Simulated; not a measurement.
**Geometry relaxation of GeH$_{5}$ (charge −1)**

- system: GeH$_{5}$, charge −1
- method: RKS PBE0-D4/def2-TZVPD

Figures and captions count atoms from 1; the log counts them from 0 in places.

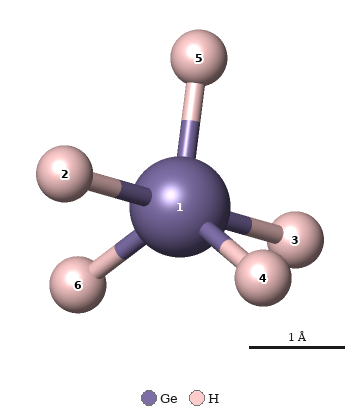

*The starting structure (ball-and-stick view, seen at a tilt; atoms are numbered from 1 in the order of the input). Sticks mark near contacts.*

Bond lengths as drawn: Ge–H 1.60 to 1.74 Å.

The input:
```yaml
crystal:
  periodic: [false, false, false]
  atoms:
    - { symbol: Ge, position_ang: [-6.0e-06, 3.4e-05, -1.0e-05] }
    - { symbol: H, position_ang: [-0.020966, -0.008134, 1.736746] }
    - { symbol: H, position_ang: [0.0206, 0.009181, -1.736669] }
    - { symbol: H, position_ang: [1.599925, 0.011662, 0.018731] }
    - { symbol: H, position_ang: [-0.811033, 1.379412, -0.002323] }
    - { symbol: H, position_ang: [-0.788509, -1.392165, -0.016476] }
total_charge: -1
basis:
  gaussian: { orbitals: def2-TZVPD }
hamiltonian:
  xc: pbe0
  dispersion: d4
output:
  forces: true
relax:
  f_tol: 0.003
  max_steps: 120
```

Run on 1 thread of Arm Neoverse V2, 24 GiB of memory available, shared host.

Launched with:
```bash
dft run input.yaml --threads 1 --pin off --max-ram 2560MiB --backend cpu --events-out ev --progress --plain --runs-dir out
```

Output:
```
The last accepted step is kept in [file] (removed where the run ends without a failure and the disk answers)
Engine: dft, aarch64-unknown-linux-gnu
Functional definition: PBE0
  parameter a = 0.25
  parameter kappa = 0.804
  parameter beta = 0.06672455060314922
  exchange = (1 - a)*pbe_x(kappa = kappa, mu = beta*pi^2/3) + a*exact_x
  correlation = pbe_c(beta = beta)
681 factors; their error is unknown
mean field evaluation 1: about -56589.5615 eV, gradient 2.8e1 eV
mean field evaluation 2: about -56589.4899 eV, gradient 3.4e1 eV
mean field evaluation 4: about -56590.4265 eV, gradient 2.2e-1 eV
mean field evaluation 8: about -56590.6566 eV, gradient 3.2e-2 eV
mean field -56590.65665251 eV, -2079.6682734548 hartree, gradient 1.6e-5 eV, S^2 0.000000; 0 other end points of the search recorded, 0 dependent functions left out
the calculation of the forces begins
reference -56590.65668374 eV, -2079.6682746025 hartree; 19, 19 occupied and 80, 80 virtual orbitals, 681 factors
relax step   1: F+E_penalty+E_count = -56590.74206582 eV  Δ(F+E_penalty+E_count) = +0.000e0 eV  max|allowed force component| = 2.080e-1 eV/Å  Δτ_max = 0.0000 Å  (22 SCF iters, accepted)
these checks for a lower state are left out or cut short: starts, cluster_reference, orbital_swaps, neighbouring_geometries, increment
681 factors; their error is unknown
mean field evaluation 16: about -56590.6630 eV, gradient 1.5e-1 eV
mean field -56590.66305322 eV, -2079.6685086767 hartree, gradient 5.3e-5 eV, S^2 0.000000; 0 other end points of the search recorded, 0 dependent functions left out
the calculation of the forces begins
reference -56590.66308400 eV, -2079.6685098077 hartree; 19, 19 occupied and 80, 80 virtual orbitals, 681 factors
relax step   2: F+E_penalty+E_count = -56590.74819970 eV  Δ(F+E_penalty+E_count) = -6.134e-3 eV  max|allowed force component| = 2.868e-2 eV/Å  Δτ_max = 0.0157 Å  (25 SCF iters, accepted)
these checks for a lower state are left out or cut short: starts, cluster_reference, orbital_swaps, neighbouring_geometries, increment
681 factors; their error is unknown
mean field -56590.66314573 eV, -2079.6685120764 hartree, gradient 1.0e-5 eV, S^2 0.000000; 0 other end points of the search recorded, 0 dependent functions left out
the calculation of the forces begins
reference -56590.66317652 eV, -2079.6685132078 hartree; 19, 19 occupied and 80, 80 virtual orbitals, 681 factors
relax step   3: F+E_penalty+E_count = -56590.74833764 eV  Δ(F+E_penalty+E_count) = -1.379e-4 eV  max|allowed force component| = 1.289e-2 eV/Å  Δτ_max = 0.0040 Å  (23 SCF iters, accepted)
these checks for a lower state are left out or cut short: starts, cluster_reference, orbital_swaps, neighbouring_geometries, increment
681 factors; their error is unknown
mean field -56590.66317455 eV, -2079.6685131356 hartree, gradient 9.1e-6 eV, S^2 0.000000; 0 other end points of the search recorded, 0 dependent functions left out
the calculation of the forces begins
reference -56590.66320534 eV, -2079.6685142670 hartree; 19, 19 occupied and 80, 80 virtual orbitals, 681 factors
relax step   4: F+E_penalty+E_count = -56590.74840939 eV  Δ(F+E_penalty+E_count) = -7.175e-5 eV  max|allowed force component| = 3.067e-4 eV/Å  Δτ_max = 0.0031 Å  (23 SCF iters, accepted)
681 factors; their error is unknown
mean field evaluation 32: about -56590.6632 eV, gradient 9.1e-6 eV
```

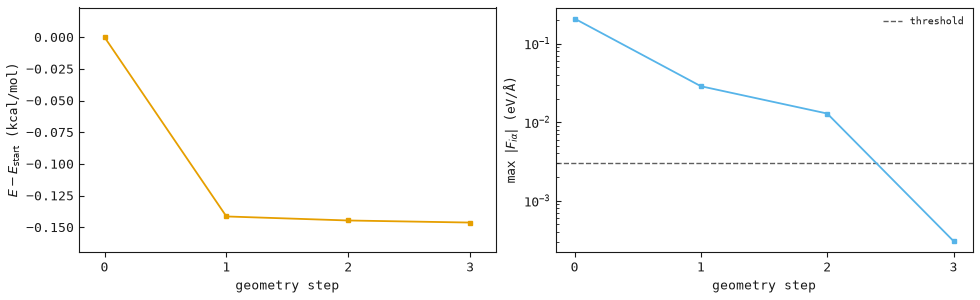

*Progress of the relaxation, step by step (the first geometry is step 0 here and step 1 in the log).*

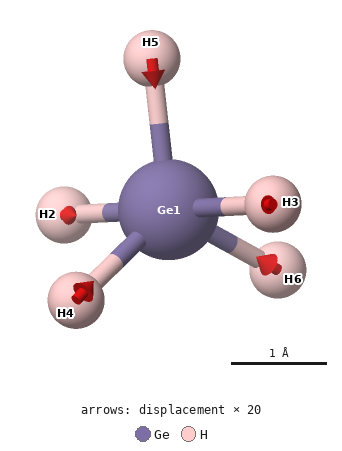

*The starting structure with the displacements as red arrows, magnified 20 times (ball-and-stick view, seen at a tilt). The two geometries are laid on each other by the best rigid fit.*

After 3 geometry steps the energy has fallen by 0.15 kcal/mol. The largest force component goes from 0.21 to 0.00031 eV/Å. The largest moves after the best rigid fit, 0.016 Å, are those of H4, H5 and H6. Ge stays in place. Among the contacts that change: Ge1–H4 1.600 → 1.584 Å, Ge1–H2 1.737 → 1.727 Å. (Atoms are counted from 1 in the order of the input.)

```
mean field -56590.66317455 eV, -2079.6685131356 hartree, gradient 9.1e-6 eV, S^2 0.000000; 1 other end points of the search recorded, 0 dependent functions left out
the calculation of the forces begins
reference -56590.66320534 eV, -2079.6685142670 hartree; 19, 19 occupied and 80, 80 virtual orbitals, 681 factors
Total energy: -56590.74844018 eV, -2079.6716465895 hartree
Atom 0 at     0.000001    -0.000006     0.000006 Å, force    -0.000053     0.000136    -0.000094 eV/Å
Atom 1 at    -0.020501    -0.008717     1.726791 Å, force     0.000112    -0.000135     0.000307 eV/Å
Atom 2 at     0.020469     0.008773    -1.726792 Å, force    -0.000059     0.000002    -0.000260 eV/Å
Atom 3 at     1.583733     0.012299     0.018801 Å, force    -0.000219     0.000014     0.000142 eV/Å
Atom 4 at    -0.802631     1.365469    -0.002553 Å, force     0.000127    -0.000204    -0.000133 eV/Å
Atom 5 at    -0.781060    -1.377828    -0.016253 Å, force     0.000092     0.000188     0.000039 eV/Å
Dipole moment:     0.000010    -0.000022     0.000023 e Å
```

Trajectory as extended XYZ (Å, eV, eV/Å), 4 frames, from step=1 to step=4:
```
6
Properties=species:S:1:pos:R:3:forces:R:3 step=1 energy=-56590.74207
Ge    0.0000    0.0000    0.0000   -0.0001  -0.0001   0.0003
H    -0.0210   -0.0081    1.7367    0.0026  -0.0008  -0.1228
H     0.0206    0.0092   -1.7367   -0.0020  -0.0008   0.1223
H     1.5999    0.0117    0.0187   -0.2080  -0.0009  -0.0011
H    -0.8110    1.3794   -0.0023    0.1053  -0.1787  -0.0010
H    -0.7885   -1.3922   -0.0165    0.1021   0.1813   0.0024
6
Properties=species:S:1:pos:R:3:forces:R:3 step=2 energy=-56590.74820
Ge   -0.0001    0.0002    0.0000    0.0008  -0.0019   0.0004
H    -0.0199   -0.0092    1.7211   -0.0029   0.0027   0.0287
H     0.0200    0.0089   -1.7212    0.0019  -0.0002  -0.0286
H     1.5859    0.0121    0.0196   -0.0117   0.0007  -0.0033
H    -0.8040    1.3676   -0.0034    0.0069  -0.0115   0.0034
H    -0.7820   -1.3797   -0.0161    0.0051   0.0102  -0.0006
6
Properties=species:S:1:pos:R:3:forces:R:3 step=3 energy=-56590.74834
Ge    0.0001   -0.0003    0.0000   -0.0014   0.0036  -0.0002
H    -0.0216   -0.0074    1.7242    0.0051  -0.0056   0.0125
H     0.0212    0.0085   -1.7241   -0.0034   0.0013  -0.0129
H     1.5852    0.0121    0.0174   -0.0092  -0.0007   0.0065
H    -0.8032    1.3663   -0.0010    0.0038  -0.0065  -0.0072
H    -0.7816   -1.3792   -0.0165    0.0051   0.0079   0.0014
6
Properties=species:S:1:pos:R:3:forces:R:3 step=4 energy=-56590.74841
Ge    0.0000    0.0000    0.0000   -0.0001   0.0001  -0.0001
H    -0.0205   -0.0087    1.7268    0.0001  -0.0001   0.0003
H     0.0205    0.0088   -1.7268   -0.0001   0.0000  -0.0003
H     1.5837    0.0123    0.0188   -0.0002   0.0000   0.0001
H    -0.8026    1.3655   -0.0026    0.0001  -0.0002  -0.0001
H    -0.7811   -1.3778   -0.0163    0.0001   0.0002   0.0000
```

Summary:

```csv
quantity,value
outcome,converged
total energy,−56590.7484 eV
mean-field energy,−56590.6632 eV
largest force (length of the vector) at the end,under 0.001 eV/Å
wall time,9.7 s
peak memory,0.15 GiB
```
